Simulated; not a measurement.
How methods differ on AlF3 (SMILES [F][Al]([F])[F])

AlF3: 4 atoms, total charge 0, spin state singlet. As SMILES, `[F][Al]([F])[F]`. The shape comes from GFN2-xTB, which is rough for such elements, and wasn't checked as a minimum.

```tsv
atom	x (Å)	y (Å)	z (Å)
Al	-0.0002	-0.0003	-0.0013
F	1.6308	-0.0271	0.0135
F	-0.7915	1.4260	-0.0166
F	-0.8391	-1.3986	0.0044
```

Each level gives the energy change with the Al1–F3 bond stretched from 1.631 to 4.078 Å (eV). The values are calculated.

| level | kind | program | value (eV) | less FCI/STO-3G | CPU time (all runs) |
| --- | --- | --- | --- | --- | --- |
| HF/STO-3G (restricted) | Hartree–Fock | unnamed code | 11.33 | +6.39 | 0.3 s |
| SVWN5/STO-3G (restricted) | LDA | unnamed code | 7.58 | +2.64 | 2.1 s |
| BLYP/STO-3G (restricted) | GGA | unnamed code | 7.03 | +2.09 | 3.3 s |
| r2SCAN/STO-3G (restricted) | meta-GGA | unnamed code | 7.51 | +2.57 | 9.1 s |
| PBE0/STO-3G (restricted) | global hybrid | unnamed code | 8.25 | +3.31 | 3.3 s |
| r2SCAN0/STO-3G (restricted) | hybrid meta-GGA | unnamed code | 8.54 | +3.60 | 9.2 s |
| CAM-B3LYP/STO-3G (restricted) | range-separated hybrid | unnamed code | 8.96 | +4.02 | 3.9 s |
| wB97X/STO-3G (restricted) | range-separated hybrid | unnamed code | 9.21 | +4.27 | 14 s |
| CCSDT(Q)/STO-3G (restricted) | coupled cluster or CI | unnamed code | 4.93 | -0.01 | 2.7 s |
| FCI/STO-3G | exact in the basis | unnamed code | 4.94 | 0.00 | 56 s |

FCI/STO-3G is exact within its basis and frozen core, so for wave-function methods in that basis the difference is their error; functionals converge differently with the basis, so for them it is only a difference. Spin-restricted single references rise too steeply as a bond breaks, Hartree–Fock most of all. Perturbation and coupled-cluster corrections on them can overshoot downwards. The first shape isn't each level's own minimum. The values span 4.93 to 11.33 eV. All rows use very small basis sets, so even the best lies far from the true value. Times are those of the runs behind each value, whatever else they computed, on shared processors: orders of magnitude only.

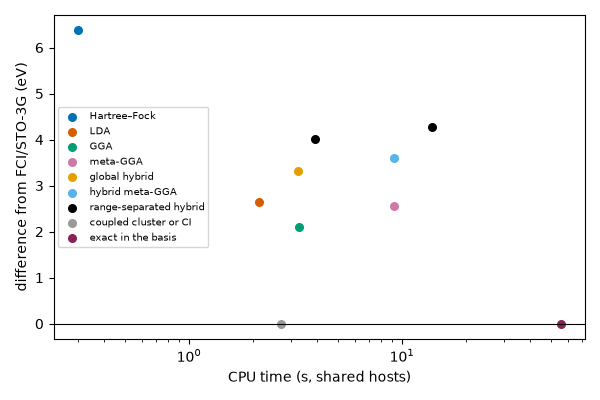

Difference from FCI/STO-3G against processor time, one point a level.

Hardware for the timed runs behind this: one thread of Arm Neoverse V1. The hosts were shared, and the program was a development build.
